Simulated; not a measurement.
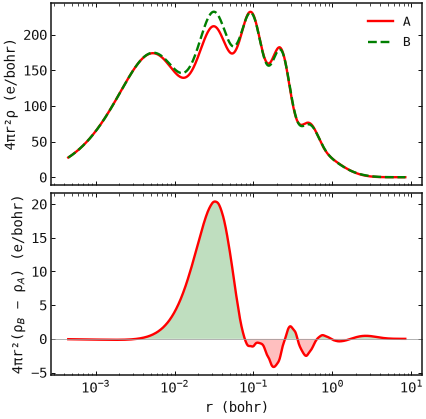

Two charge states of roentgenium were computed: Rg in [Rn] 5f14 6d10 7s1 (high spin); Rg⁺ in [He] 2s2 2p5 3s2 3p6 3d10 4s2 4p6 4d10 4f14 5s2 5p6 5d10 5f14 6s2 6p6 6d10 7s1 (high spin). Computed with the in-house radial solver: scalar-relativistic Kohn-Sham, LDA (Slater exchange, Perdew-Wang correlation), spin-polarised, spherical densities, finite nucleus.

The plot shows both radial densities and the radial density of run B less that of run A; on the logarithmic r axis, areas aren't charges.

> Which run is A and which is B? Where does the charge move?

A is Rg⁺ in [He] 2s2 2p5 3s2 3p6 3d10 4s2 4p6 4d10 4f14 5s2 5p6 5d10 5f14 6s2 6p6 6d10 7s1 (high spin); B is Rg in [Rn] 5f14 6d10 7s1 (high spin). B holds 1.9 electrons more than A where the difference is positive (most at r = 0.032 bohr) and 0.94 electrons fewer where it is negative (most at r = 0.18 bohr), a net change of +1. The energy of B less that of A is −28.83 keV.

Cost: of two timed runs behind this, the shorter took 0.45 s of wall time and the longer 0.46 s, on one thread (processor not recorded).
